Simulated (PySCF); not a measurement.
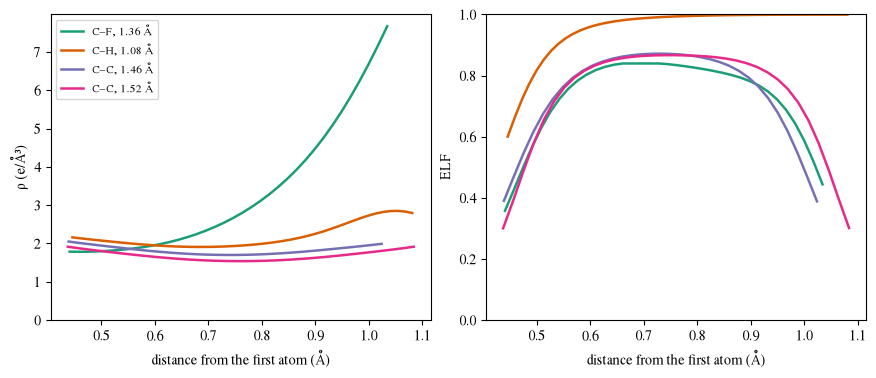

*C$_{4}$H$_{5}$F$_{2}$ (doublet). Electron density and electron localisation function along straight lines between neighbouring atoms. The curves leave out the atomic cores.*

Geometry: GFN2-xTB.

These are results of UKS B3LYP, pcH-1 on C F H, non-relativistic, mean-field spin-orbit, GIAO (PySCF 2.14.0, density-fitted response routines), not measurements.

Input file:

```
{"job": {"kind": "epr", "basis": "pcH-1"}, "charge": 0, "multiplicity": 2}
F      1.805052    -0.903630    -0.579116
C      1.464897     0.043151     0.364747
F      2.096963     1.179057    -0.022236
C      0.011020     0.233148     0.454727
C     -1.105306    -0.675310     0.194628
C     -0.988664     0.658213    -0.527608
H      1.919557    -0.287381     1.314209
H     -0.912144    -1.601040    -0.335373
H     -1.885741    -0.764766     0.937491
H     -1.693209     1.430833    -0.253272
H     -0.707001     0.690395    -1.574160
```

Run with:

```sh
OMP_NUM_THREADS=1 python probes_run.py task.json out
```

What can be read from the curves?

Answer. C–F (1.36 Å): ρ at the midpoint is about 2.2 e/Å³, with its minimum of 1.8 e/Å³ about 0.5 Å from C; the ELF peaks at about 0.85 between the atoms, as expected for a polar covalent bond.
C–H (1.08 Å): the density is about 2 e/Å³ at the midpoint; the ELF climbs to about 1 towards the hydrogen, as it does in any bond to H: an ordinary covalent bond to hydrogen.
C–C (1.46 Å): ρ is about 1.7 e/Å³ halfway; the ELF peaks at about 0.85 between the atoms; localised, covalent bonding.
C–C (1.52 Å): ρ at the midpoint is about 1.5 e/Å³; the ELF peaks at about 0.85 between the atoms; localised, covalent bonding.

The PySCF run behind this (11 atoms in its input) took 58 s of wall time on one thread of Intel Xeon at 2.5 GHz, with a peak memory of 0.79 GiB. The host was shared, so the time is rough.
